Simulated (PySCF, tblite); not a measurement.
# CH₃AlCl₂: bond homolysis, EPR parameters, part 3 of 4

tblite 0.8.0 and PySCF 2.14.0. Atoms count from 0.

## 16. Harmonic vibrations (CH₂AlCl₂ radical): PBE0-D3(BJ)/def2-SVP

Job settings and geometry (Å):

```
{"job": {"xc": "PBE0", "basis": "def2-SVP", "d3": "d3bj", "grid": 2, "kind": "hessian"}, "charge": 0, "multiplicity": 2}
C     -0.829977    -0.268900     0.284282
Al     0.765223     0.133259    -0.680557
Cl     2.134183    -1.359772    -1.212005
Cl     1.227153     2.093282    -1.255750
H     -1.091794    -1.279267     0.623950
H     -1.579827     0.485447     0.554428
```

What it wrote:

```text
coarse grid: 7200 points
cycle   1  E = -1201.2100794427  dE =  8.213e-02  |g| = 2.438e-01  |ddm| = 1.773e+00
cycle   2  E = -1201.2105505563  dE = -4.711e-04  |g| = 2.491e-01  |ddm| = 6.597e-01
cycle   3  E = -1201.2468541877  dE = -3.630e-02  |g| = 2.092e-02  |ddm| = 3.531e-01
cycle   4  E = -1201.2471118436  dE = -2.577e-04  |g| = 8.889e-03  |ddm| = 3.242e-02
cycle   5  E = -1201.2471624957  dE = -5.065e-05  |g| = 2.626e-03  |ddm| = 1.231e-02
cycle   6  E = -1201.2471678270  dE = -5.331e-06  |g| = 1.273e-03  |ddm| = 4.237e-03
final grid: 57336 points
cycle   7  E = -1201.3748705949  dE = -7.535e-06  |g| = 3.508e-03  |ddm| = 9.001e-03
cycle   8  E = -1201.3748695983  dE =  9.966e-07  |g| = 3.774e-03  |ddm| = 7.334e-03
cycle   9  E = -1201.3748779144  dE = -8.316e-06  |g| = 2.154e-04  |ddm| = 3.835e-03
cycle  10  E = -1201.3748779464  dE = -3.204e-08  |g| = 8.183e-05  |ddm| = 3.380e-04
cycle  11  E = -1201.3748779551  dE = -8.658e-09  |g| = 3.898e-05  |ddm| = 2.138e-04
cycle  12  E = -1201.3748779563  dE = -1.174e-09  |g| = 7.382e-06  |ddm| = 6.797e-05
cycle  13  E = -1201.3748779563  dE = -4.843e-11  |g| = 1.011e-06  |ddm| = 1.529e-05
converged SCF energy = -1201.3748779563

mode    cm-1
  1     155.7
  2     156.6
  3     192.2
  4     207.6
  5     439.1
  6     578.4
  7     619.7
  8     684.1
  9     761.4
 10    1353.3
 11    3140.4
 12    3244.1
ZPE 68.982  H(298)-E 87.301  G(298)-E -11.646 kJ/mol  S 331.87 J/(mol K)
```

Run time: 71 s. Hardware: 1 thread of Arm Neoverse V2, shared host; peak memory 1.3 GiB.

Zero-point energy 68.98 kJ/mol (xTB gave 64.84).

## 17. Single point (CH2AlCl2 radical): M06-2X/def2-TZVP

Geometry: PBE0-D3(BJ)/def2-SVP.

Job settings and geometry (Å):

```
{"job": {"kind": "sp", "xc": "M06-2X", "basis": "def2-TZVP", "grid": 3}, "charge": 0, "multiplicity": 2}
C     -0.829977    -0.268900     0.284282
Al     0.765223     0.133259    -0.680557
Cl     2.134183    -1.359772    -1.212005
Cl     1.227153     2.093282    -1.255750
H     -1.091794    -1.279267     0.623950
H     -1.579827     0.485447     0.554428
```

What it wrote:

```text
coarse grid: 29112 points
cycle   1  E = -1202.1789774684  dE =  1.381e-01  |g| = 2.306e-01  |ddm| = 1.411e+00
cycle   2  E = -1202.1924945086  dE = -1.352e-02  |g| = 2.051e-01  |ddm| = 4.147e-01
cycle   3  E = -1202.2128848681  dE = -2.039e-02  |g| = 1.987e-02  |ddm| = 1.886e-01
cycle   4  E = -1202.2131215673  dE = -2.367e-04  |g| = 7.318e-03  |ddm| = 2.173e-02
cycle   5  E = -1202.2131567199  dE = -3.515e-05  |g| = 2.955e-03  |ddm| = 8.840e-03
cycle   6  E = -1202.2131642721  dE = -7.552e-06  |g| = 9.188e-04  |ddm| = 3.264e-03
final grid: 90680 points
cycle   7  E = -1202.2145799627  dE = -1.318e-05  |g| = 3.114e-03  |ddm| = 1.083e-02
cycle   8  E = -1202.2145812419  dE = -1.279e-06  |g| = 2.393e-03  |ddm| = 3.962e-03
cycle   9  E = -1202.2145835070  dE = -2.265e-06  |g| = 2.798e-04  |ddm| = 1.972e-03
cycle  10  E = -1202.2145835699  dE = -6.291e-08  |g| = 1.265e-04  |ddm| = 3.142e-04
cycle  11  E = -1202.2145835909  dE = -2.101e-08  |g| = 2.942e-05  |ddm| = 2.107e-04
cycle  12  E = -1202.2145835923  dE = -1.410e-09  |g| = 8.825e-06  |ddm| = 6.162e-05
converged SCF energy = -1202.2145835923
```

Run time: 16 s. Hardware: 1 thread of Arm Neoverse V2, shared host; peak memory 0.68 GiB.

## 18. Optimising the geometry with GFN2-xTB

This step treats CH₃ radical, labelled `[CH3]` (the label fixes atoms and charge, not where charge and spin sit).

Job settings and geometry (Å):

```
{"job": {"kind": "relax", "xc": "GFN2-xTB", "basis": "xTB"}, "charge": 0, "multiplicity": 2}
C     -0.775200    -0.185500     0.528600
H     -0.629200     0.208200     1.532300
H     -1.006600    -1.259900     0.608800
H     -1.675500     0.365600     0.119700
```

What it wrote:

```text
step      E/eV     max force
  0     -96.56601    3.029
  1     -96.71525    1.858
  2     -96.82853    1.048
  3     -96.89379    0.725
  4     -96.94906    0.185
  5     -96.95056    0.158
  6     -96.95276    0.112
  7     -96.95320    0.040
  8     -96.95327    0.029
  9     -96.95332    0.030
 10     -96.95335    0.019
 11     -96.95336    0.006
```

Hardware: 1 thread of Arm Neoverse V2, shared host.

Relaxation path:

| step | energy from step 0 (eV) | largest force (eV/Å) |
| --- | --- | --- |
| 0 | 0.0000 | 3.0287 |
| 1 | -0.1492 | 1.8579 |
| 2 | -0.2625 | 1.0484 |
| 3 | -0.3278 | 0.7250 |
| 4 | -0.3830 | 0.1851 |
| 5 | -0.3845 | 0.1583 |
| 6 | -0.3867 | 0.1120 |
| 7 | -0.3872 | 0.0402 |
| 8 | -0.3873 | 0.0291 |
| 9 | -0.3873 | 0.0298 |
| 10 | -0.3873 | 0.0187 |
| 11 | -0.3873 | 0.0064 |

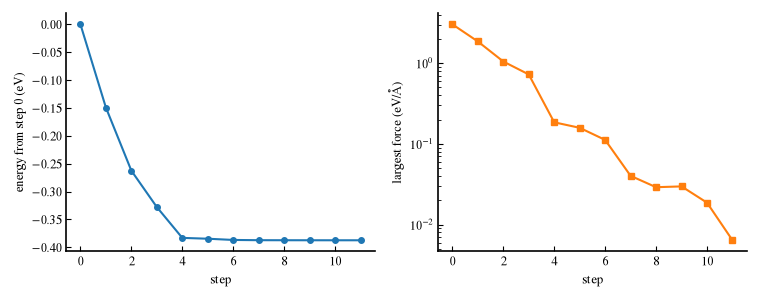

Energy and largest force along the relaxation.

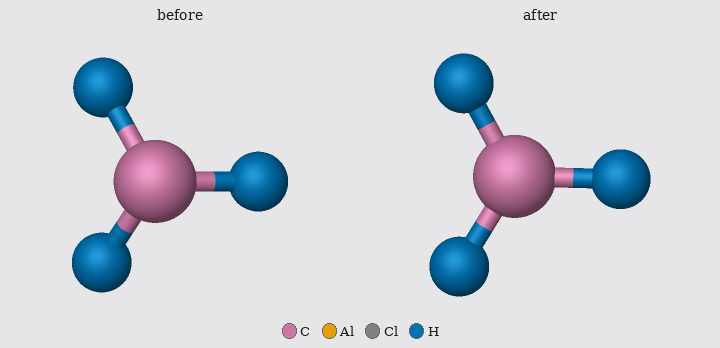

Before and after, at one scale.

Distances of close pairs at the start and the end, largest changes first:

| bond | before (Å) | after (Å) | change (Å) |
| --- | --- | --- | --- |
| C0–H3 | 1.132 | 1.067 | -0.065 |
| C0–H2 | 1.102 | 1.067 | -0.034 |
| C0–H1 | 1.088 | 1.067 | -0.021 |

The next job starts from the end point, and lists it.

## 19. Harmonic vibrations with GFN2-xTB

Job settings and geometry (Å):

```
{"job": {"kind": "ir", "xc": "GFN2-xTB", "basis": "xTB"}, "charge": 0, "multiplicity": 2}
C     -1.021955    -0.217955     0.697508
H     -0.521818     0.239909     1.521903
H     -0.934074    -1.269673     0.537359
H     -1.608786     0.375987     0.032718
```

What it wrote:

```text
mode    cm-1     km/mol
  1     491.5     77.11
  2    1351.6      2.57
  3    1352.1      2.58
  4    3152.6      0.00
  5    3245.4     19.16
  6    3246.5     19.11
ZPE 76.798  H(298)-E 87.367  G(298)-E 29.308 kJ/mol  S 194.73 J/(mol K)
```

Which atoms move in the most intense modes:

| cm⁻¹ | km/mol | atoms |
| --- | --- | --- |
| 492 | 77.1 | H3 27 %, H2 27 %, H1 27 %, C0 20 % |
| 1352 | 2.6 | H3 60 %, H1 17 %, H2 13 % |
| 1352 | 2.6 | H2 47 %, H1 43 % |
| 3245 | 19.2 | H2 46 %, H1 43 %, C0 10 % |
| 3246 | 19.1 | H3 60 %, H1 16 %, H2 13 %, C0 10 % |

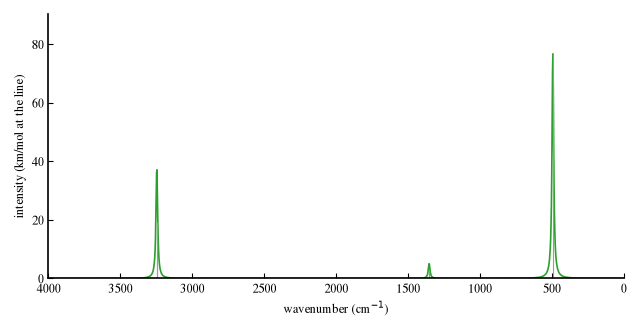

The infrared spectrum from these modes, unscaled. Lines are broadened to a width of 14 cm⁻¹ (Lorentzian).

## 20. Relaxing the molecule at PBE0-D3(BJ)/def2-SVP

This step treats CH3 radical, labelled `[CH3]` (the label fixes atoms and charge, not where charge and spin sit).

Job settings and geometry (Å):

```
{"job": {"xc": "PBE0", "basis": "def2-SVP", "d3": "d3bj", "grid": 1, "kind": "geom"}, "charge": 0, "multiplicity": 2}
C     -1.021955    -0.217955     0.697508
H     -0.521818     0.239909     1.521903
H     -0.934074    -1.269673     0.537359
H     -1.608786     0.375987     0.032718
```

What it wrote:

```text
step   0  E = -39.75283340  max force = 0.016884
step   1  E = -39.75392453  max force = 0.000722
step   2  E = -39.75392682  max force = 0.000045
optimisation converged
```

Wall time 0.59 s (1 thread of Arm Neoverse V2, shared host).

Along the way:

| step | energy from step 0 (eV) | largest force component (eV/Å) |
| --- | --- | --- |
| 0 | 0.0000 | 0.8682 |
| 1 | -0.0297 | 0.0371 |
| 2 | -0.0298 | 0.0023 |

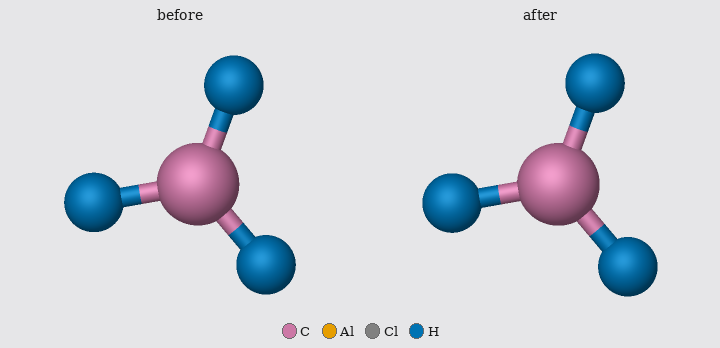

Before and after, at one scale.

Distances of close pairs at the start and the end, largest changes first:

| bond | before (Å) | after (Å) | change (Å) |
| --- | --- | --- | --- |
| C0–H3 | 1.067 | 1.090 | +0.023 |
| C0–H1 | 1.067 | 1.090 | +0.023 |
| C0–H2 | 1.067 | 1.090 | +0.023 |

The end geometry stands in the next job.

| at the end point | value |
| --- | --- |
| point group (found at 0.08 Å tolerance) | D3h |
| rotational constants (GHz, main isotopes) | 281.2, 281.2, 140.6 |
| dipole moment (D) | 0.00 |
| ⟨S²⟩ | 0.754 |

## 21. Harmonic vibrations (CH₃ radical): PBE0-D3(BJ)/def2-SVP

Job settings and geometry (Å):

```
{"job": {"xc": "PBE0", "basis": "def2-SVP", "d3": "d3bj", "grid": 2, "kind": "hessian"}, "charge": 0, "multiplicity": 2}
C     -1.021716    -0.218078     0.697383
H     -0.510944     0.249522     1.539690
H     -0.932642    -1.292516     0.534144
H     -1.621507     0.388693     0.018377
```

What it wrote:

```text
coarse grid: 2952 points
cycle   1  E = -39.7410579982  dE = -1.972e-01  |g| = 9.854e-02  |ddm| = 1.180e+00
cycle   2  E = -39.7441368383  dE = -3.079e-03  |g| = 7.626e-02  |ddm| = 1.638e-01
cycle   3  E = -39.7474224824  dE = -3.286e-03  |g| = 1.060e-02  |ddm| = 7.502e-02
cycle   4  E = -39.7475237035  dE = -1.012e-04  |g| = 1.924e-03  |ddm| = 1.485e-02
cycle   5  E = -39.7475302532  dE = -6.550e-06  |g| = 2.663e-04  |ddm| = 4.974e-03
final grid: 27328 points
cycle   6  E = -39.7539286075  dE = -5.171e-06  |g| = 2.023e-03  |ddm| = 5.167e-03
cycle   7  E = -39.7539290021  dE = -3.946e-07  |g| = 1.870e-03  |ddm| = 3.434e-03
cycle   8  E = -39.7539309468  dE = -1.945e-06  |g| = 3.957e-05  |ddm| = 1.645e-03
cycle   9  E = -39.7539309495  dE = -2.668e-09  |g| = 1.080e-05  |ddm| = 8.683e-05
cycle  10  E = -39.7539309497  dE = -2.133e-10  |g| = 1.919e-06  |ddm| = 2.936e-05
cycle  11  E = -39.7539309497  dE = -3.446e-12  |g| = 3.481e-07  |ddm| = 3.392e-06
converged SCF energy = -39.7539309497

mode    cm-1
  1     471.5
  2    1373.1
  3    1373.2
  4    3121.5
  5    3329.5
  6    3329.7
ZPE 77.748  H(298)-E 88.353  G(298)-E 30.073 kJ/mol  S 195.47 J/(mol K)
```

Run time: 3.6 s. Hardware: 1 thread of Arm Neoverse V2, shared host.

Zero-point energy 77.75 kJ/mol (xTB gave 76.80).

## 22. Relaxing the molecule with GFN2-xTB

This step treats AlCl2 radical, labelled `[Cl][Al][Cl]` (the label fixes atoms and charge, not where charge and spin sit).

Job settings and geometry (Å):

```
{"job": {"kind": "relax", "xc": "GFN2-xTB", "basis": "xTB"}, "charge": 0, "multiplicity": 2}
Al     0.781100     0.150000    -0.563800
Cl     2.047600    -1.359100    -1.219400
Cl     1.299000     2.088200    -1.164100
```

What it wrote:

```text
step      E/eV     max force
  0    -279.01496    0.900
  1    -279.03324    0.654
  2    -279.04958    0.268
  3    -279.05100    0.205
  4    -279.05762    0.240
  5    -279.06498    0.326
  6    -279.07131    0.285
  7    -279.07500    0.134
  8    -279.07574    0.018
  9    -279.07575    0.001
```

The steps of the relaxation:

| step | energy from step 0 (eV) | largest force (eV/Å) |
| --- | --- | --- |
| 0 | 0.0000 | 0.9003 |
| 1 | -0.0183 | 0.6542 |
| 2 | -0.0346 | 0.2684 |
| 3 | -0.0360 | 0.2054 |
| 4 | -0.0427 | 0.2398 |
| 5 | -0.0500 | 0.3258 |
| 6 | -0.0564 | 0.2845 |
| 7 | -0.0600 | 0.1339 |
| 8 | -0.0608 | 0.0180 |
| 9 | -0.0608 | 0.0010 |

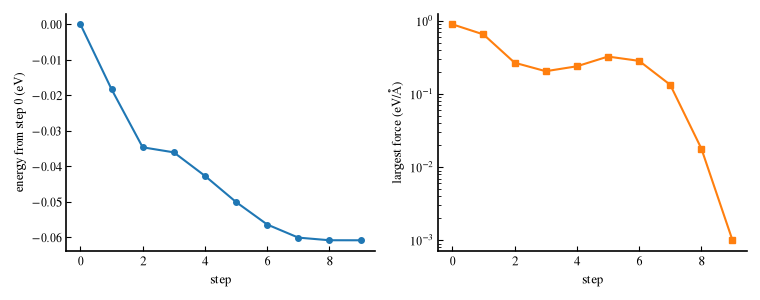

Energy and largest force along the relaxation.

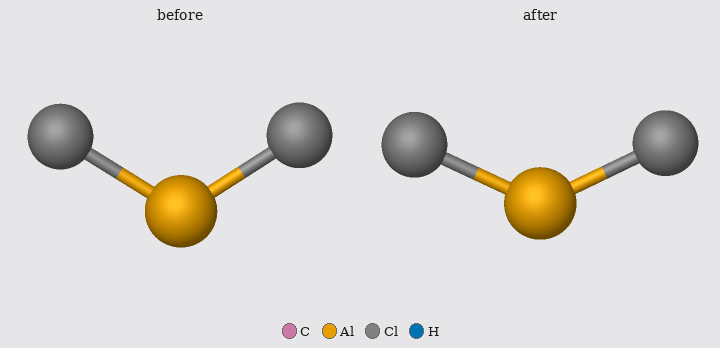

The geometry before (left) and after (right).

Close pairs (by a distance rule), those that changed most:

| bond | before (Å) | after (Å) | change (Å) |
| --- | --- | --- | --- |
| Al0–Cl2 | 2.094 | 2.050 | -0.044 |
| Al0–Cl1 | 2.076 | 2.050 | -0.026 |

The final coordinates are the input of the step that follows.

## 23. Vibrational analysis with GFN2-xTB

Job settings and geometry (Å):

```
{"job": {"kind": "ir", "xc": "GFN2-xTB", "basis": "xTB"}, "charge": 0, "multiplicity": 2}
Al     0.904747     0.184953    -0.651519
Cl     2.005667    -1.462587    -1.177697
Cl     1.217263     2.156701    -1.118062
```

What it wrote:

```text
mode    cm-1     km/mol
  1      93.1      2.44
  2     450.2      7.83
  3     593.3    116.16
ZPE 6.799  H(298)-E 19.800  G(298)-E -66.727 kJ/mol  S 290.21 J/(mol K)
```

The strongest bands and the atoms that carry them (share of the mass-weighted mode):

| cm⁻¹ | km/mol | atoms |
| --- | --- | --- |
| 93 | 2.4 | Al0 36 %, Cl1 32 %, Cl2 32 % |
| 450 | 7.8 | Al0 36 %, Cl1 32 %, Cl2 32 % |
| 593 | 116.2 | Al0 68 %, Cl2 16 %, Cl1 16 % |

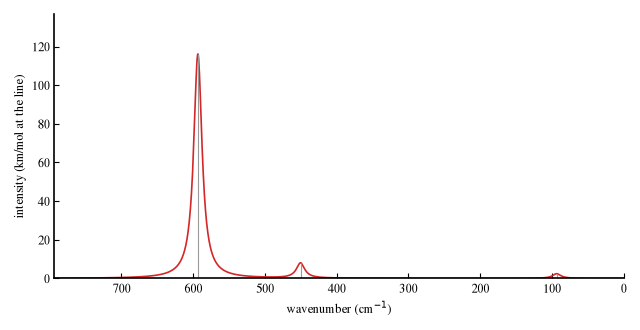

The infrared spectrum from these modes, unscaled. Lines are broadened to a width of 14 cm⁻¹ (Lorentzian).

## 24. Geometry optimisation at PBE0-D3(BJ)/def2-SVP

This step treats AlCl2 radical, labelled `[Cl][Al][Cl]` (the label fixes atoms and charge, not where charge and spin sit).

Job settings and geometry (Å):

```
{"job": {"xc": "PBE0", "basis": "def2-SVP", "d3": "d3bj", "grid": 1, "kind": "geom"}, "charge": 0, "multiplicity": 2}
Al     0.904747     0.184953    -0.651519
Cl     2.005667    -1.462587    -1.177697
Cl     1.217263     2.156701    -1.118062
```

What it wrote:

```text
step   0  E = -1162.14522308  max force = 0.021862
step   1  E = -1162.14923963  max force = 0.000241
step   2  E = -1162.14923643  max force = 0.000198
step   3  E = -1162.14923489  max force = 0.000338
optimisation converged
```

It took 4.2 s on 1 thread of Arm Neoverse V2, shared host.

The steps of the relaxation:

| step | energy from step 0 (eV) | largest force component (eV/Å) |
| --- | --- | --- |
| 0 | 0.0000 | 1.1242 |
| 1 | -0.1093 | 0.0124 |
| 2 | -0.1092 | 0.0102 |
| 3 | -0.1092 | 0.0174 |

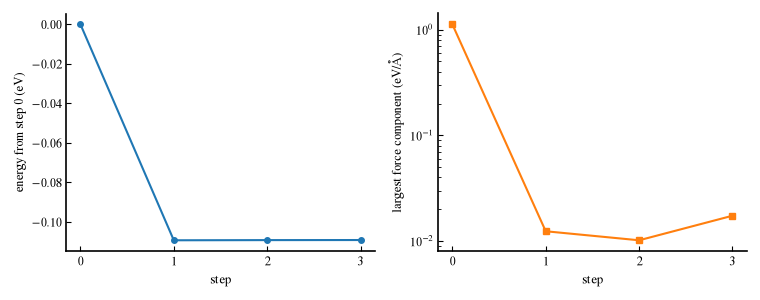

Energy and force, step by step.

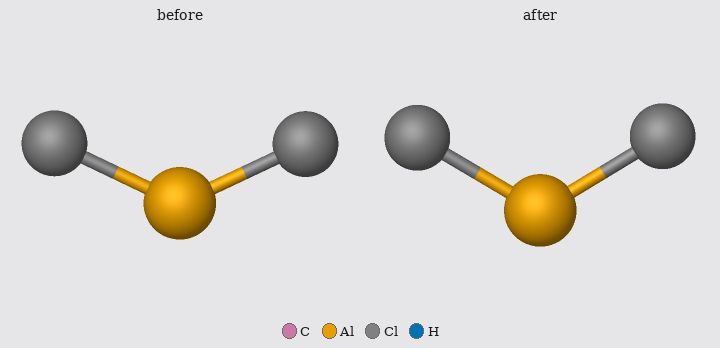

The geometry before (left) and after (right).

Close pairs (by a distance rule), those that changed most:

| bond | before (Å) | after (Å) | change (Å) |
| --- | --- | --- | --- |
| Al0–Cl1 | 2.050 | 2.110 | +0.060 |
| Al0–Cl2 | 2.050 | 2.109 | +0.059 |

The end geometry stands in the next job.

| at the end point | value |
| --- | --- |
| point group (found at 0.08 Å tolerance) | C2v |
| rotational constants (GHz, main isotopes) | 22.108, 2.206, 2.006 |
| dipole moment (D) | 1.61 |
| ⟨S²⟩ | 0.752 |

(Continued in part 4 of 4.)
